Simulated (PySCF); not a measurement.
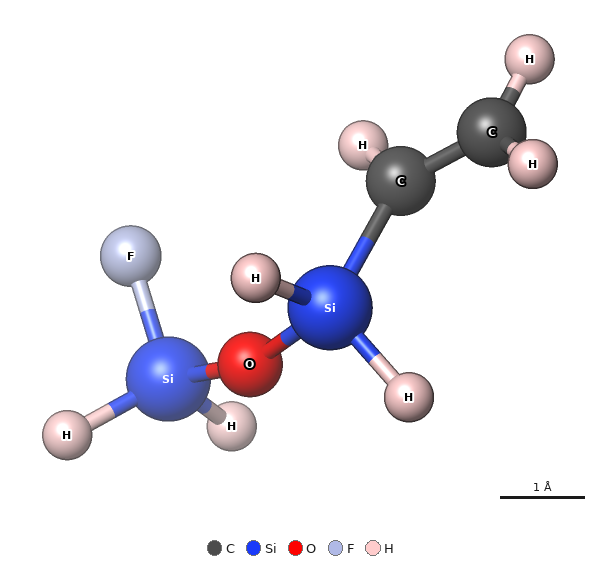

Fig. 1: The input geometry (ball-and-stick view, seen at a tilt). Bond lengths as drawn: C–C 1.32 Å, C–H 1.08 to 1.09 Å, C–Si 1.88 Å, F–Si 1.61 Å, H–Si 1.45 to 1.46 Å and O–Si 1.60 to 1.63 Å.

## C2H7FOSi2: NMR shielding calculation

The run: NMR shielding calculation of C2H7FOSi2, SMILES C=C[SiH2]O[SiH2]F. Method and program: GIAO PBE0/pcSseg-1 NMR shielding, non-relativistic, gas phase (PySCF 2.14.0).

The geometry comes from this level: GFN2-xTB. Figures and captions count atoms from 1; the log counts them from 0 in places.

## Input file
```
{"job": {"kind": "nmr", "xc": "PBE0", "basis": "pcSseg-1"}, "charge": 0, "multiplicity": 1}
C      2.729789     0.015296    -0.223879
C      1.425104     0.240509    -0.254595
Si     0.189473    -0.422247     1.000753
O     -1.305566    -0.349044     0.351693
Si    -2.564225     0.131306    -0.515383
F     -2.205486     1.560965    -1.155529
H      3.410149     0.419250    -0.958446
H      3.179778    -0.591664     0.545881
H      1.029733     0.858427    -1.054207
H      0.143925     0.399383     2.212641
H      0.373158    -1.845497     1.285433
H     -3.677634     0.356012     0.384491
H     -2.732586    -0.772209    -1.636581
```

The first line tells a small driver script what to run in PySCF; the rest is the geometry in Å.

Run on 1 CPU thread, shared host.

Command:
```bash
OMP_NUM_THREADS=1 python <driver script> task.json out
```

## What the program printed
```
coarse grid: 11936 points
cycle   1  E = -833.8304333765  dE =  5.467e-01  |g| = 9.059e-01  |ddm| = 3.284e+00
cycle   2  E = -833.6489797836  dE =  1.815e-01  |g| = 1.365e+00  |ddm| = 1.575e+00
cycle   3  E = -833.9697376435  dE = -3.208e-01  |g| = 1.043e-01  |ddm| = 1.052e+00
cycle   4  E = -833.9716283608  dE = -1.891e-03  |g| = 4.919e-02  |ddm| = 1.185e-01
cycle   5  E = -833.9720690366  dE = -4.407e-04  |g| = 1.238e-02  |ddm| = 3.625e-02
cycle   6  E = -833.9720921603  dE = -2.312e-05  |g| = 2.598e-03  |ddm| = 9.078e-03
cycle   7  E = -833.9720936060  dE = -1.446e-06  |g| = 6.282e-04  |ddm| = 2.705e-03
final grid: 106688 points
cycle   8  E = -834.0223290965  dE = -1.447e-05  |g| = 8.499e-03  |ddm| = 1.498e-02
cycle   9  E = -834.0223139213  dE =  1.518e-05  |g| = 1.243e-02  |ddm| = 1.419e-02
cycle  10  E = -834.0223431510  dE = -2.923e-05  |g| = 1.090e-03  |ddm| = 8.665e-03
cycle  11  E = -834.0223433987  dE = -2.477e-07  |g| = 1.464e-04  |ddm| = 8.518e-04
cycle  12  E = -834.0223434034  dE = -4.673e-09  |g| = 4.542e-05  |ddm| = 1.680e-04
cycle  13  E = -834.0223434037  dE = -3.129e-10  |g| = 2.337e-05  |ddm| = 5.237e-05
```

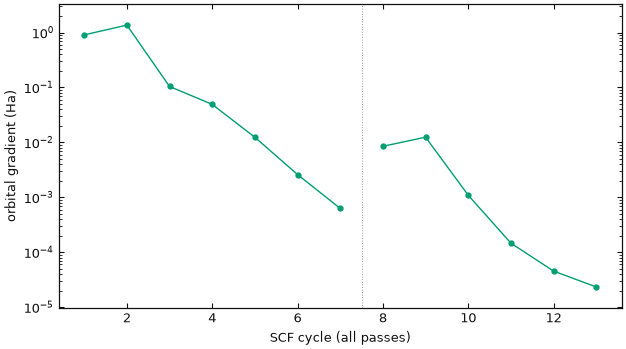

Fig. 2: Convergence of the self-consistent field: orbital gradient against the SCF cycle. The dotted line marks the change from a coarse to the final integration grid. The first 7 cycles use a coarse grid, the final grid takes over at cycle 8, and the field converges after 13 cycles in all.

```
converged SCF energy = -834.0223434037

GIAO shielding tensors (ppm)
atom      isotropic    diamagn.    paramagn.     s11        s22        s33       span
  0 C       44.397     253.198    -208.801    -84.678     46.038    171.830    256.508
  1 C       42.268     263.012    -220.744    -74.191     40.416    160.578    234.769
  2 Si     381.336     880.573    -499.236    345.418    364.569    434.022     88.604
  3 O      278.118     398.203    -120.085    237.981    244.669    351.704    113.723
  4 Si     382.225     879.545    -497.320    370.693    381.517    394.465     23.773
  5 F      335.273     471.990    -136.717    251.990    352.675    401.156    149.166
  6 H       25.172      29.214      -4.042     21.788     24.844     28.883      7.095
  7 H       25.669      30.454      -4.785     21.968     25.314     29.725      7.758
  8 H       25.045      34.091      -9.046     21.915     24.496     28.724      6.808
  9 H       26.188      29.624      -3.436     22.630     25.271     30.662      8.032
 10 H       26.338      29.798      -3.460     22.736     25.343     30.935      8.199
 11 H       26.753      28.205      -1.452     23.150     24.484     32.624      9.474
 12 H       26.741      29.506      -2.765     23.350     24.493     32.381      9.031
```

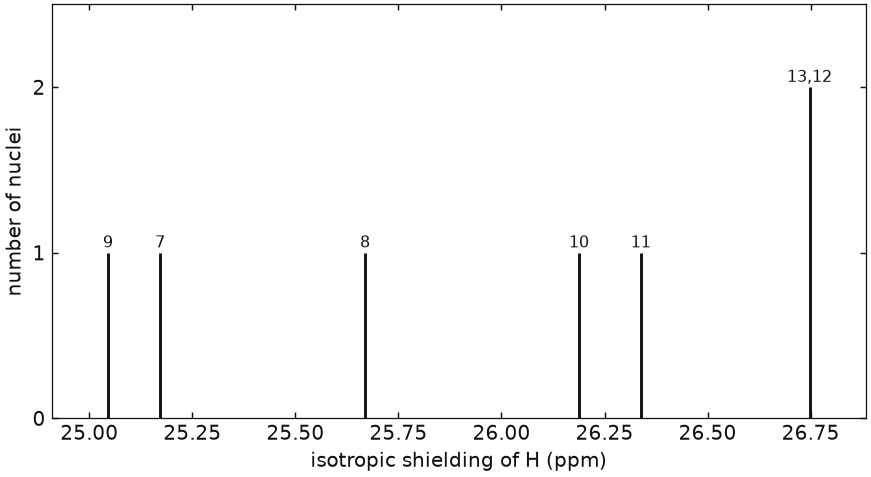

Fig. 3: Isotropic shieldings of the hydrogen nuclei in this fixed geometry, labelled by atom number; shielding grows to the right, so chemical shift grows to the left. The least shielded is H9 (25.0 ppm), the most shielded H12 (26.8 ppm).

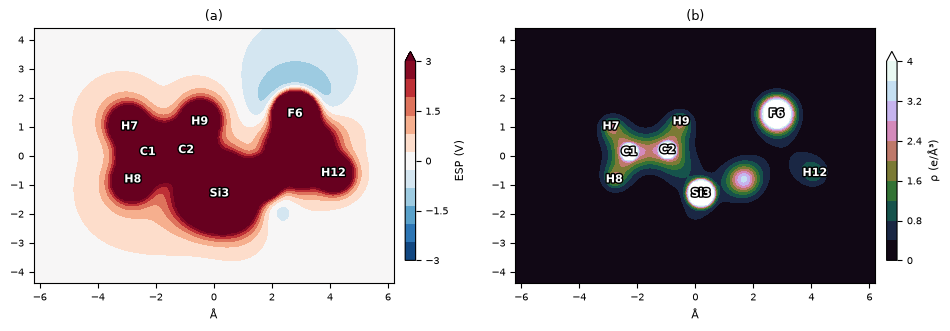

Fig. 4: (a) molecular electrostatic potential; (b) electron density on the plane of atoms C2, C1 and H7. The section cuts through C, Si, F and H sites. C–C (1.32 Å): ρ is about 2.3 e/Å³ halfway.

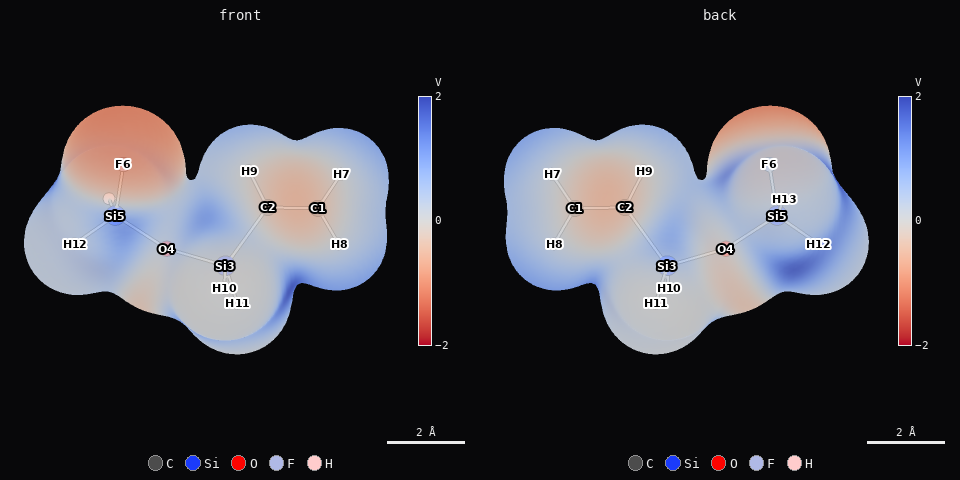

Fig. 5: The electrostatic potential painted on the density surface at 0.002 e/bohr³, seen face on and from behind; red is negative and blue positive. Its dipole moment is 1.27 D.

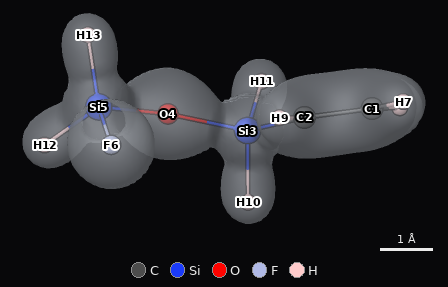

Fig. 6: Isosurface of the electron density at 0.5 e/Å³ (grey), seen from the side. At this value the surface is in one piece. On the grid the lowest density along these lines, outside the cores, is 2.3 e/Å³ (C–C, 1.32 Å), 1 e/Å³ (Si–O, 1.60 Å), 0.91 e/Å³ (Si–F, 1.61 Å) and 0.81 e/Å³ (C–Si, 1.88 Å).

## Key numbers

```tsv
quantity	value
outcome	converged
total energy	−834.022343 hartree
HOMO	−8.09 eV
LUMO	−0.55 eV
dipole moment	1.27 D
isotropic shielding, C	42.3 to 44.4 ppm
isotropic shielding, Si	381.3 to 382.2 ppm
isotropic shielding, O	278.1 ppm
isotropic shielding, F	335.3 ppm
isotropic shielding, H	25.0 to 26.8 ppm
wall time	22 s
peak memory	0.71 GiB
```

Hardware used: one thread of Arm Neoverse V1. The machine was shared with other jobs.
